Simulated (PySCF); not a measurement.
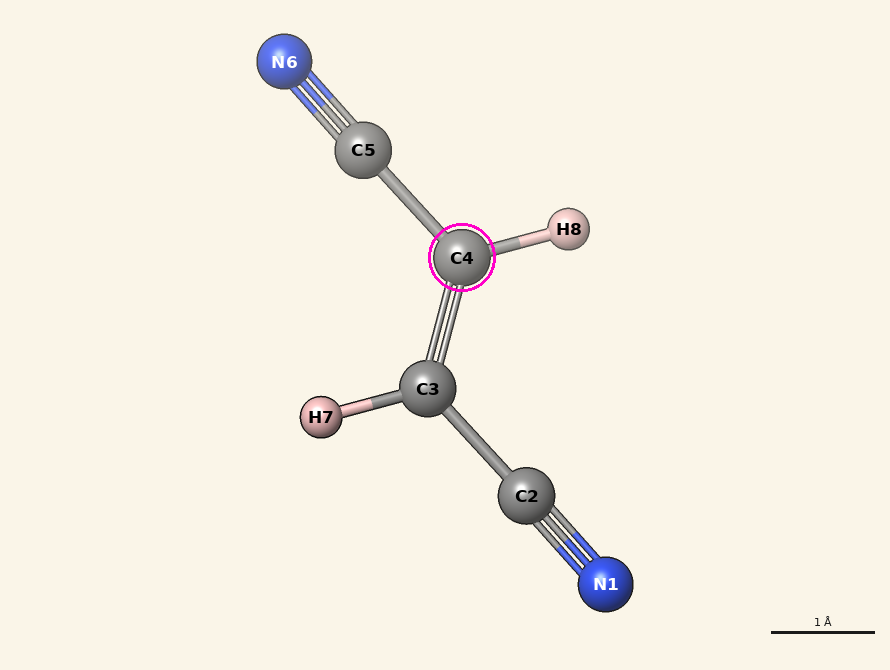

Orthographic view. Distant atoms are faded towards the background colour. The geometry was computed by an optimisation with PBE0-D3(BJ)/def2-SVP. No frequency run is at hand to confirm it as a minimum.

**Which atoms are bonded to the circled atom?**

The circled atom is C4; it is bonded to C3, C5, H8.

**Which two atoms are farthest apart in space?**

N1 and N6, 6.00 Å.

**What is the shortest path along bonds from the circled atom to N1?**

C4–C3–C2–N1, 3 bonds; through space the two are 3.50 Å apart.

The PBE0-D3(BJ)/def2-SVP geometry optimisation behind this needed 23 s of wall time on one thread of Intel Xeon Platinum 8488C. Shared host.
